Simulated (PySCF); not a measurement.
NMR shielding calculation, with input and output: C3H2F4

The run: NMR shielding calculation of C3H2F4 (2,3,3,3-tetrafluoropropene), SMILES C=C(F)C(F)(F)F. Method and program: GIAO PBE0/pcSseg-1 NMR shielding, non-relativistic, gas phase (PySCF 2.14.0).

The geometry comes from this level: GFN2-xTB, MD frame at 250 fs, 300 K. It belongs to a series of runs on one base structure; here: MD frame at 250 fs, 300 K. Figures and captions count atoms from 1; the log counts them from 0 in places.

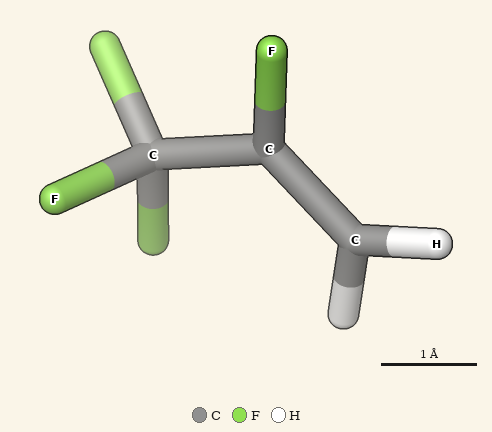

Figure 1. The structure (stick view, seen at a tilt).

### Key numbers

- outcome: converged
- total energy: −514.301916 hartree
- HOMO: −8.95 eV
- LUMO: −1.27 eV
- dipole moment: 2.76 D
- isotropic shielding, C: 17.6 to 74.1 ppm
- isotropic shielding, F: 206.1 to 274.2 ppm
- isotropic shielding, H: 25.6 to 26.3 ppm
- hardware: 1 CPU thread, shared host
- wall time: 24 s
- peak memory: 0.61 GiB

### Input
```
{"job": {"kind": "nmr", "xc": "PBE0", "basis": "pcSseg-1", "pop": false}, "charge": 0, "multiplicity": 1}
C      0.958000    -0.901200    -0.828400
C      0.432200     0.009400    -0.022600
F      1.158400     1.050000     0.596600
C     -0.971100    -0.129800     0.400700
F     -1.707200     0.973800     0.523100
F     -0.968000    -0.639600     1.697300
F     -1.693100    -1.037100    -0.257500
H      1.981700    -0.892100    -1.113000
H      0.351800    -1.694600    -1.222800
```

The first line tells a small driver script what to run in PySCF; the rest is the geometry in Å.

Launch command:
```bash
OMP_NUM_THREADS=1 python <driver script> task.json out
```

### What the program printed
```
coarse grid: 8848 points
cycle   1  E = -514.0559226668  dE =  1.084e+00  |g| = 1.014e+00  |ddm| = 2.608e+00
cycle   2  E = -513.7702383659  dE =  2.857e-01  |g| = 1.695e+00  |ddm| = 1.373e+00
cycle   3  E = -514.2328682352  dE = -4.626e-01  |g| = 8.091e-02  |ddm| = 8.892e-01
cycle   4  E = -514.2335422502  dE = -6.740e-04  |g| = 6.160e-02  |ddm| = 9.424e-02
cycle   5  E = -514.2343537348  dE = -8.115e-04  |g| = 1.213e-02  |ddm| = 4.185e-02
cycle   6  E = -514.2343804662  dE = -2.673e-05  |g| = 4.052e-03  |ddm| = 9.459e-03
cycle   7  E = -514.2343839852  dE = -3.519e-06  |g| = 1.199e-03  |ddm| = 3.353e-03
final grid: 90784 points
cycle   8  E = -514.3019035436  dE = -4.005e-05  |g| = 8.216e-03  |ddm| = 2.021e-02
cycle   9  E = -514.3018875649  dE =  1.598e-05  |g| = 1.319e-02  |ddm| = 1.299e-02
cycle  10  E = -514.3019163039  dE = -2.874e-05  |g| = 7.963e-04  |ddm| = 7.759e-03
cycle  11  E = -514.3019164237  dE = -1.199e-07  |g| = 2.786e-04  |ddm| = 7.908e-04
cycle  12  E = -514.3019164342  dE = -1.044e-08  |g| = 1.188e-04  |ddm| = 2.254e-04
cycle  13  E = -514.3019164363  dE = -2.089e-09  |g| = 2.324e-05  |ddm| = 7.711e-05
cycle  14  E = -514.3019164364  dE = -9.959e-11  |g| = 1.166e-05  |ddm| = 2.285e-05
```

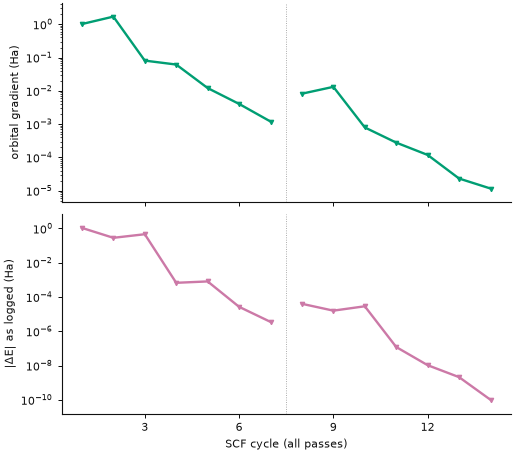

Figure 2. Convergence of the self-consistent field: orbital gradient and size of the energy change against the SCF cycle. The dotted line marks the change from a coarse to the final integration grid. The first 7 cycles use a coarse grid, the final grid takes over at cycle 8, and the field converges after 14 cycles in all.

```
converged SCF energy = -514.3019164364

GIAO shielding tensors (ppm)
atom      isotropic    diamagn.    paramagn.     s11        s22        s33       span
  0 C       74.125     256.756    -182.631    -34.286     85.677    170.984    205.271
  1 C       17.615     249.798    -232.183    -86.439     69.471     69.812    156.250
  2 F      274.180     472.913    -198.733    159.385    323.409    339.746    180.361
  3 C       56.406     238.463    -182.057     46.295     58.789     64.133     17.838
  4 F      260.681     471.236    -210.555    178.610    270.171    333.262    154.652
  5 F      206.106     473.758    -267.652     89.458    182.029    346.832    257.374
  6 F      251.243     472.970    -221.727    183.495    230.395    339.839    156.344
  7 H       26.331      29.109      -2.778     23.586     25.115     30.292      6.706
  8 H       25.636      30.042      -4.405     22.751     23.865     30.292      7.541
```

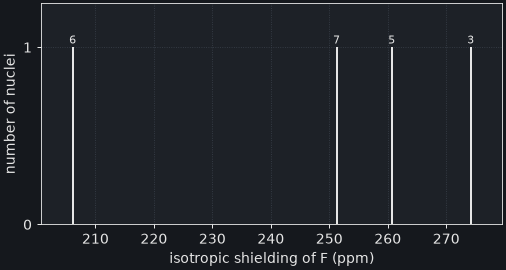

Figure 3. Isotropic shieldings of the fluorine nuclei in this fixed geometry, labelled by atom number; shielding grows to the right, so chemical shift grows to the left. The least shielded is F6 (206.1 ppm), the most shielded F3 (274.2 ppm).

Hardware used: one thread of Intel Xeon at 2.5 GHz. The machine was shared with other jobs.
